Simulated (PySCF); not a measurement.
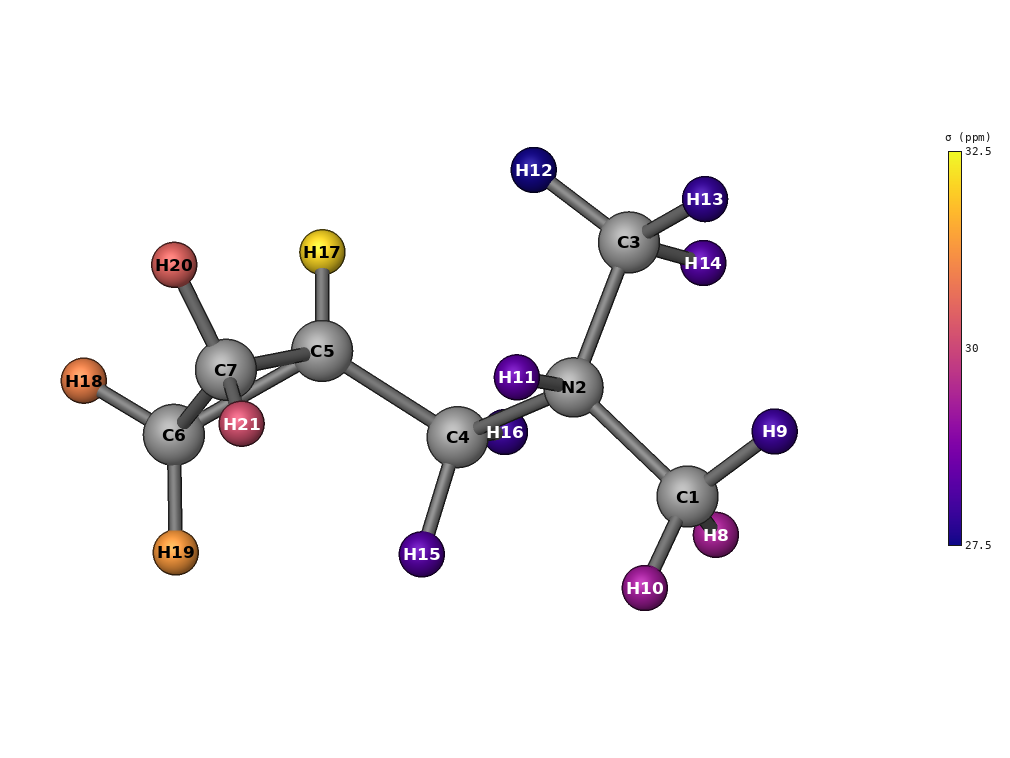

Atoms are coloured by their isotropic NMR shieldings (H only, the others grey). State: charge +1, singlet. Geometry: a frame of a GFN2-xTB molecular-dynamics simulation, not a minimum. Level of theory: GIAO PBE0/pcSseg-1 NMR shielding, non-relativistic, gas phase (PySCF 2.14.0).

Question: Which H atom is the most shielded (lowest chemical shift)?

Answer: H17 (32.10 ppm).

Question: Which H atom is the least shielded (highest chemical shift)?

Answer: H12 (27.54 ppm).

Question: How wide is the range of H shifts?

Answer: 4.56 ppm.

Give the isotropic NMR shieldings of the H atoms atom by atom.

```
atom  σ (ppm)
  H8    29.37
  H9    27.95
 H10    29.27
 H11    28.37
 H12    27.54
 H13    27.86
 H14    28.21
 H15    28.25
 H16    27.91
 H17    32.10
 H18    31.01
 H19    31.32
 H20    30.52
 H21    30.19
```

Cost: the PBE0/pcSseg-1 NMR shielding run behind this (21 atoms in its input) needed 73 s (wall time) on one thread (processor not recorded).
